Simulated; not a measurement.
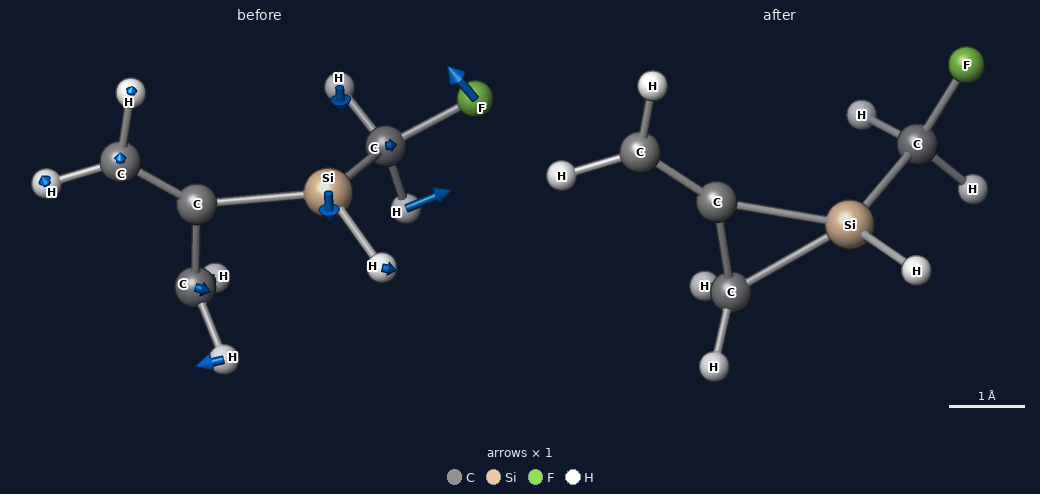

The structure of C$_{4}$H$_{7}$FSi (coarse preliminary run) before (left) and after (right) a relaxation, at one scale. The blue arrows give the displacements, at their true length.

Style: ball-and-stick. Shown at a tilt.

The start comes from a force field.

The calculation used RKS PBE-D4/def2-SVP. Settings: force threshold 0.03 eV/Å; at most 200 steps.

Describe what moved and what it gained.

The largest move after the best rigid fit is that of an H atom, 0.68 Å. By element the largest moves are H 0.68 Å, F 0.64 Å, Si 0.51 Å, C 0.22 Å. Some distances before and after: C–Si 2.334 → 1.900 Å, C–C 1.391 → 1.513 Å, C–Si 1.765 → 1.841 Å, C–Si 1.836 → 1.904 Å. New bonds form: C–Si (2.33 → 1.90 Å). Among the angles between lasting bonds that change: C–C–Si 94.6° → 68.2°, C–C–Si 138.7° → 154.3°, C–C–C 126.6° → 137.5°. Over 13 accepted moves (15 points after the start) the energy falls by 39.5 kcal/mol. The largest force component goes from 3.4 to 0.026 eV/Å. The line search rejected the trial steps at points 6, 9 of the run, counted from 0.

Run time: the run behind this (13 atoms in its input) took 20 s of wall time on 4 threads of Arm Neoverse V2. The command was `dft run in.yaml --threads 4 --pin off --events-out ev --progress --plain --max-ram 10444MiB`. The host was shared, so the time is rough. The program was a development build.
